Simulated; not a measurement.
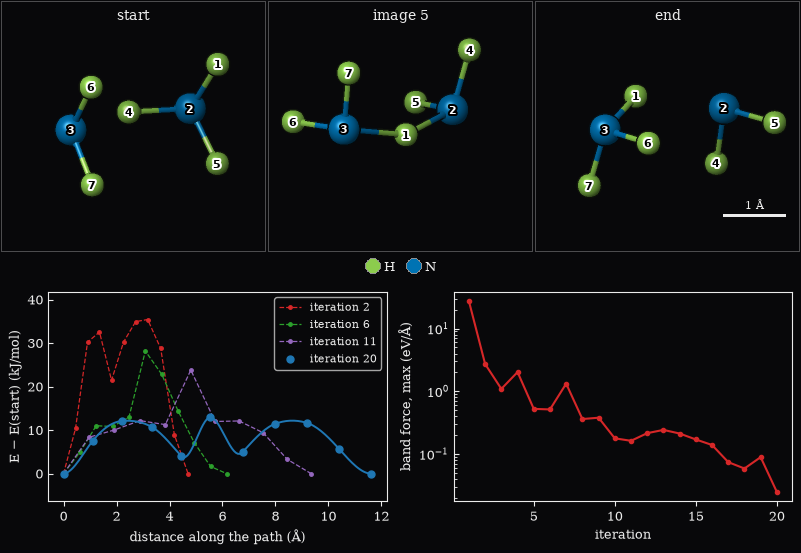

NEB run on N₂H₅ (multiplicity 2). Images are numbered from 0 (start) to 10 (end). The plot follows the band through its iterations. The picture is a ball-and-stick view, seen from a free direction.

The calculation used an electronic-structure code, UKS BLYP-D4/def2-SVP. Set-up: 9 movable images; climbing image; force threshold 0.05 eV/Å; iteration limit 60; starting path through a guess of the saddle point.

Judge this run.

The run is converged, with reservations. The band converged in 20 iterations. The largest component of the band force went from 27 to 0.025 eV/Å. The climbing image converged on the top of the path. Its vibrational analysis gives one imaginary mode (1228i cm⁻¹), as a transition state must have. The first iteration put the highest image at 655.8 kJ/mol. The two ends have the same energy, and the highest point, image 5, lies 13.0 kJ/mol above the start. The profile has 3 maxima (images 2, 5, 8) with a dip at image 4, 6 (+4.1 kJ/mol, +5.0 kJ/mol), so the process runs in steps.

Wall-clock times: BLYP-D4/def2-SVP vibrational analysis, 39 s; BLYP-D4/def2-SVP path search (7 atoms), 5 min. They ran on one thread (processor not recorded). Each time covers all that its run computed. The program was a development build.
